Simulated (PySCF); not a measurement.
## Single-point calculation, with input and output: KLi (charge +1)

KLi (Lithium Potassium), charge +1, multiplicity 2, computed with FCI/STO-3G, ROHF (PySCF 2.14.0).

The geometry is that of the parent species in another charge or spin state.

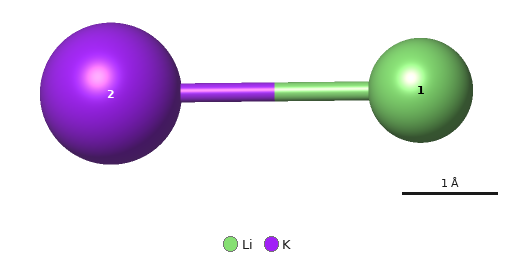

Fig. 1: The input geometry (ball-and-stick view, seen on its broad side; atoms are numbered from 1 in the order of the input). Sticks mark near contacts. Bond lengths as drawn: K–Li 3.27 Å.

**Key numbers**

```tsv
quantity	value
outcome	converged
total energy	−600.356585 hartree
SCF energy	−600.341856 hartree
correlation energy	−0.014729 hartree
basis functions	18
⟨S²⟩	0.750
hardware	1 thread of Intel Xeon (Sapphire Rapids), 16 GiB of memory available, shared host
wall time	18 s
peak memory	0.43 GiB
```

**Input (job.py)**
```python
from pyscf import gto, mcscf

molecule = gto.Mole()
molecule.atom = 'Li 0.000000 0.000000 0.000000; K 0.000000 0.000000 3.270000'
molecule.basis = 'sto-3g'
molecule.max_memory = 1860
molecule.spin = 1
molecule.verbose = 4
molecule.charge = 1
molecule.build()

myscf = molecule.ROHF()
myscf.conv_tol = 1e-10
myscf.kernel()
if not myscf.converged:
    myscf = myscf.newton().run(myscf.mo_coeff, myscf.mo_occ)

cas = mcscf.CASCI(myscf, myscf.mo_coeff.shape[-1] - 5, (molecule.nelec[0] - 5, molecule.nelec[1] - 5))  # full CI above the frozen core
cas.fix_spin_(ss=0.75)
cas.kernel()
energy = cas.e_tot
print('E = %.10f Eh' % energy)
```

Launch command:
```bash
OMP_NUM_THREADS=1 python job.py
```

**What the program printed**
```
PySCF version 2.14.0

[INPUT] num. atoms = 2
[INPUT] num. electrons = 21
[INPUT] charge = 1
[INPUT] spin (= nelec alpha-beta = 2S) = 1
[INPUT] symmetry False subgroup None
[INPUT] Mole.unit = angstrom
[INPUT] Symbol           X                Y                Z      unit          X                Y                Z       unit  Magmom
[INPUT]  1 Li     0.000000000000   0.000000000000   0.000000000000 AA    0.000000000000   0.000000000000   0.000000000000 Bohr   0.0
[INPUT]  2 K      0.000000000000   0.000000000000   3.270000000000 AA    0.000000000000   0.000000000000   6.179404427328 Bohr   0.0

nuclear repulsion = 9.22418991511926
number of shells = 10
number of NR pGTOs = 54
number of NR cGTOs = 18
basis = sto-3g
ecp = {}

******** <class 'pyscf.scf.rohf.ROHF'> ********
method = ROHF
initial guess = minao
damping factor = 0
level_shift factor = 0
DIIS = <class 'pyscf.scf.diis.CDIIS'>
diis_start_cycle = 1
diis_space = 8
diis_damp = 0
SCF conv_tol = 1e-10
SCF conv_tol_grad = None
SCF max_cycles = 50
direct_scf = True
direct_scf_tol = 1e-13
num. doubly occ = 10  num. singly occ = 1
Set gradient conv threshold to 1e-05
init E= -599.958142744841
  HOMO = -0.127484014433656  LUMO = 0.0376366653172159  gap/eV = 4.49316
cycle= 1 E= -600.331845282803  delta_E= -0.374  |g|= 0.0493  |ddm|= 0.929
  HOMO = -0.224945406550211  LUMO = -0.0500280232161112  gap/eV = 4.75974
cycle= 2 E= -600.340392910739  delta_E= -0.00855  |g|= 0.0163  |ddm|= 0.273
  HOMO = -0.212748717502025  LUMO = -0.0407901846351851  gap/eV = 4.67923
cycle= 3 E= -600.341703713118  delta_E= -0.00131  |g|= 0.00519  |ddm|= 0.116
  HOMO = -0.208010476204986  LUMO = -0.0400939315127872  gap/eV = 4.56924
cycle= 4 E= -600.341854010817  delta_E= -0.00015  |g|= 0.000837  |ddm|= 0.0489
  HOMO = -0.20777396020079  LUMO = -0.0404655523471874  gap/eV = 4.55269
cycle= 5 E= -600.341856099268  delta_E= -2.09e-06  |g|= 0.000128  |ddm|= 0.00546
  HOMO = -0.207748348023469  LUMO = -0.0404730940530749  gap/eV = 4.55179
cycle= 6 E= -600.341856158919  delta_E= -5.97e-08  |g|= 1.34e-05  |ddm|= 0.00109
  HOMO = -0.207750951766376  LUMO = -0.0404771703053436  gap/eV = 4.55175
cycle= 7 E= -600.341856159103  delta_E= -1.84e-10  |g|= 1.53e-06  |ddm|= 6.3e-05
  HOMO = -0.207751516166898  LUMO = -0.0404768387800614  gap/eV = 4.55178
cycle= 8 E= -600.341856159108  delta_E= -5.57e-12  |g|= 2.86e-07  |ddm|= 1.01e-05
  HOMO = -0.207751266100664  LUMO = -0.0404768075772725  gap/eV = 4.55177
Extra cycle  E= -600.341856159108  delta_E=    0  |g|= 1.05e-07  |ddm|= 1.67e-06
converged SCF energy = -600.341856159108

******** <class 'pyscf.mcscf.casci.CASCI'> ********
CAS (6e+5e, 13o), ncore = 5, nvir = 0
natorb = False
canonicalization = True
sorting_mo_energy = False
******** <class 'pyscf.fci.addons.SpinPenaltyFCISolver'> ********
max. cycles = 200
conv_tol = 1e-08
davidson only = True
linear dependence = 1e-12
level shift = 0.001
max iter space = 12
nroots = 1
pspace_size = 400
spin = None
Density matrix diagonal elements [1.99986815e+00 1.99878262e+00 1.99610938e+00 1.99610938e+00
 1.99625908e+00 9.99547368e-01 8.00901360e-04 3.50661330e-04
 3.50661330e-04 1.77570961e-03 3.58299120e-03 3.58299120e-03
 2.88010901e-03]
CASCI converged
CASCI E = -600.356585279919  E(CI) = -39.3750531888028  S^2 = 0.7500000
E = -600.3565852799 Eh
```
